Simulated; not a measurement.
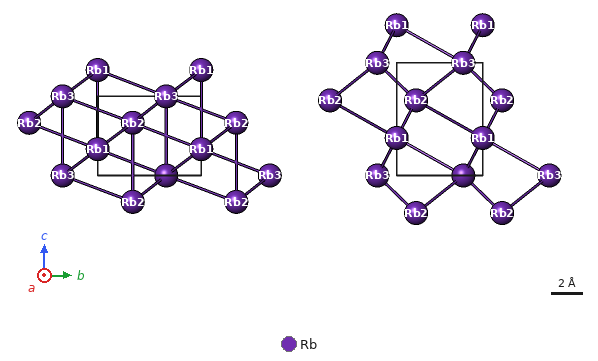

Two geometries of solid Rb (built on the trigonal selenium_152 type) (coarse preliminary run), drawn at one scale. One is the start of a relaxation, the other its converged end. The picture is a ball-and-stick view of the cell of the calculation, seen along the a axis.

Level of theory: DFT r2SCAN, scalar-relativistic, plane waves, PAW. Settings: plane-wave cutoff 500 eV; k-point mesh 3 × 3 × 4; occupations gaussian; smearing width 0.1 eV; no spin polarisation; cell and atoms relaxed; force threshold 0.04 eV/Å; at most 70 steps.

Question: Which geometry has the lower energy?

Answer: The left one is the relaxed one. Case: trigonal selenium type (P3_121, No. 152). After 8 accepted moves (9 points after the start) the energy has fallen by 306 meV per atom. Largest force component: 0.68 eV/Å at the start, 0.023 eV/Å at the end. The pressure goes from 0.47 to 0.05 GPa. At 1 point the geometry stayed and the basis and grid were re-selected for the new cell (energy shift of 1.7 meV per atom at most each time). The largest moves relative to the cell, 0.89 Å, are those of Rb1, Rb2 and Rb3. Rb1 goes along +a. The volume changes by +1.7 %, with a = b 6.551 → 7.887 Å (+20.4 %), c 7.432 → 5.217 Å (−29.8 %). Some distances before and after: Rb1–Rb1 7.432 → 5.217 Å, Rb1–Rb2 3.561 → 4.937 Å, Rb1–Rb2 (another image) 5.155 → 4.843 Å. Among the angles between lasting bonds that change: Rb2–Rb1–Rb3 103.1° → 71.7°, Rb2–Rb1–Rb2 78.9° → 109.0°, Rb2–Rb1–Rb3 99.0° → 71.3°. The space group stays P3_121 (No. 152).

Cost: the r2SCAN cell relaxation behind this (3 atoms in its input) took 3.1 min of wall time on one thread (processor not recorded). The program was a development build.
